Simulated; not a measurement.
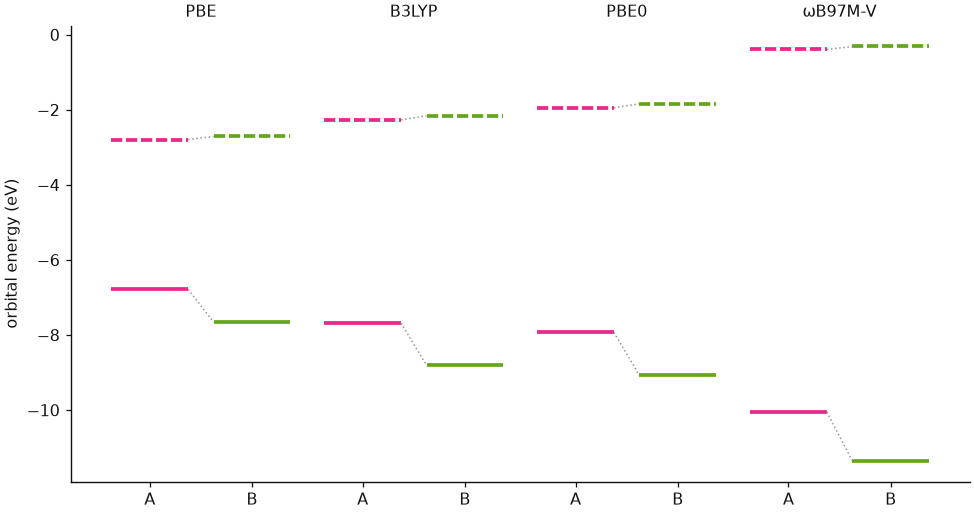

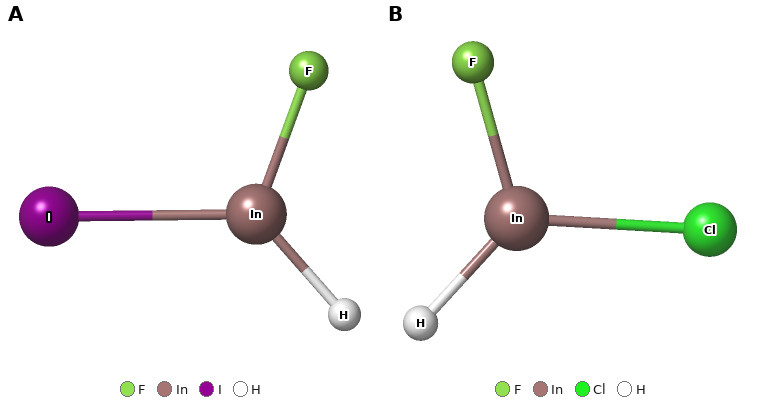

One change: A, InHIF (SMILES [F][InH][I]), becomes B, InHClF (SMILES [F][InH][Cl]). I on In is replaced by Cl. HOMO (solid) and LUMO (dashed) computed in def2-TZVPP at PBE0-D4/def2-TZVP geometries, both minima by their frequencies, gas phase.

What does the change do to HOMO and LUMO?

Answer. PBE: the HOMO falls by 0.88 eV, the LUMO rises by 0.08 eV, and the separation goes from 3.99 to 4.95 eV. B3LYP: the HOMO falls by 1.13 eV, the LUMO rises by 0.11 eV, and the separation goes from 5.41 to 6.65 eV. PBE0: the HOMO falls by 1.15 eV, the LUMO rises by 0.11 eV, and the separation goes from 5.98 to 7.24 eV. ωB97M-V: the HOMO falls by 1.30 eV, the LUMO rises by 0.08 eV, and the separation goes from 9.66 to 11.04 eV.

Do the functionals agree on the effect?

Answer. They agree on the direction for both levels; the HOMO shift lies between −1.30 and −0.88 eV and the LUMO shift between 0.08 and 0.11 eV, while the separations themselves differ by up to 6.1 eV between functionals.

Caveats: core potentials past krypton; spin-orbit coupling is left out, and with In and I it can shift these values.
